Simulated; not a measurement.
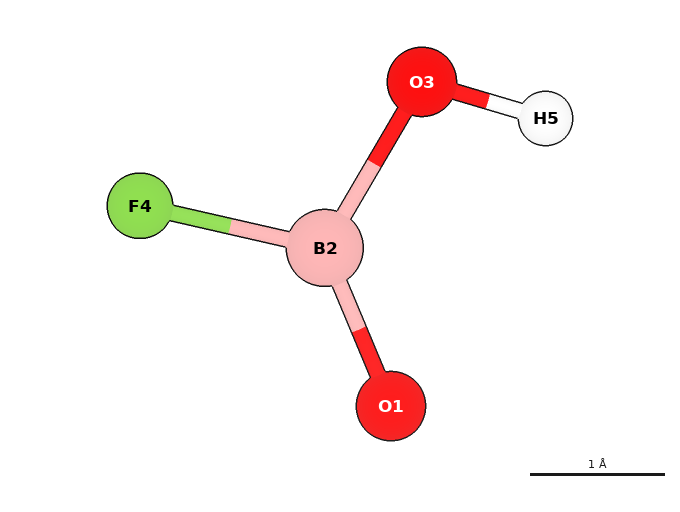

State: charge −1, singlet. Computed geometry: PBE-D4/def2-SVPD optimisation. No frequency run is at hand to confirm it as a minimum.

Question: Describe the coordination of atom 2.

Answer: B2 has 3 neighbours (O1 at 1.29, O3 at 1.44, F4 at 1.43 Å); the arrangement is trigonal planar.

Question: What is the geometry at O3?

Answer: O3 has 2 neighbours (B2 at 1.44, H5 at 0.97 Å); the arrangement is bent.

Run time: the calculation behind this (5 atoms in its input) took 31 s (wall time) on 2 threads of Intel Xeon Platinum 8488C. The host was shared, and the program was a development build.
